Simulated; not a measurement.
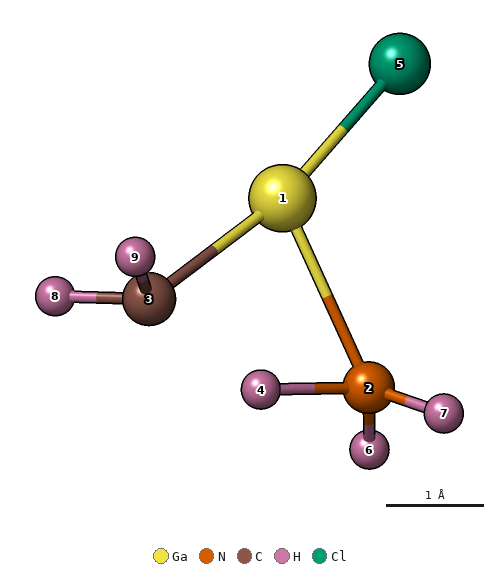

Fig. 1: The input geometry (ball-and-stick view, seen at a tilt; atoms are numbered from 1 in the order of the input). Sticks mark near contacts.

## Saddle-point search of CH5ClGaN

The run: saddle-point search of CH5ClGaN. Method and program: RKS PBE0-D4/def2-SVP.

## Input
```yaml
crystal:
  periodic: [false, false, false]
  atoms:
    - {symbol: Ga, position_ang: [-0.513300, 0.719600, 0.767700]}
    - {symbol: N, position_ang: [1.301700, -0.248000, 0.137300]}
    - {symbol: C, position_ang: [-1.162700, -0.320100, -0.837700]}
    - {symbol: H, position_ang: [0.340800, -0.576000, -0.638700]}
    - {symbol: Cl, position_ang: [-0.194500, 1.924700, 2.479500]}
    - {symbol: H, position_ang: [2.057100, 0.212600, -0.361800]}
    - {symbol: H, position_ang: [1.710400, -1.055000, 0.599100]}
    - {symbol: H, position_ang: [-1.578700, 0.357300, -1.592500]}
    - {symbol: H, position_ang: [-1.960700, -1.015200, -0.552900]}
basis:
  gaussian: {orbitals: def2-SVP}
hamiltonian: {xc: pbe0, dispersion: d4}
saddle:
  max_steps: 30
  mode_guess:
    - [-0.0000, 0.0000, -0.0000]
    - [-0.0000, -0.0000, -0.0000]
    - [-0.0000, -0.0000, 0.0000]
    - [0.0000, 0.0000, 0.0000]
    - [0.0000, -0.0000, 0.0000]
    - [-0.0000, -0.0000, -0.0000]
    - [-0.0000, -0.0000, -0.0000]
    - [0.0000, 0.0000, 0.0000]
    - [-0.0000, 0.0000, -0.0000]
```

Launched with:
```bash
dft run in.yaml --threads 4 --pin off --events-out ev --progress --plain --max-ram 9574MiB
```

## What the program printed
```
Error: invalid value for `saddle.mode_guess`: has no component on a free degree of freedom — its frozen components are dropped, and so is its uniform translation along each direction along which no atom is frozen; give the guess a component on an atom that moves relative to the others, or omit it for a random start direction
```

## Outcome

| quantity | value |
| --- | --- |
| outcome | refused by the program |
| hardware | 4 threads of Arm Neoverse N1, 23 GiB of memory available, shared host |

## Diagnosis

A setting was made wrong on purpose: mode guess of zeros. The program refused the input: “invalid value for `saddle.mode_guess`: has no component on a free degree of freedom — its frozen components are dropped, and so is its uniform translation along each direction along which no atom is frozen; give the guess a component on an atom that moves relative to the others, or omit it for a random start direction”

Cost: the run behind this (9 atoms in its input) lasted 0.05 s of wall time on 4 threads of Arm Neoverse N1. The machine was shared, and the program was a development build.
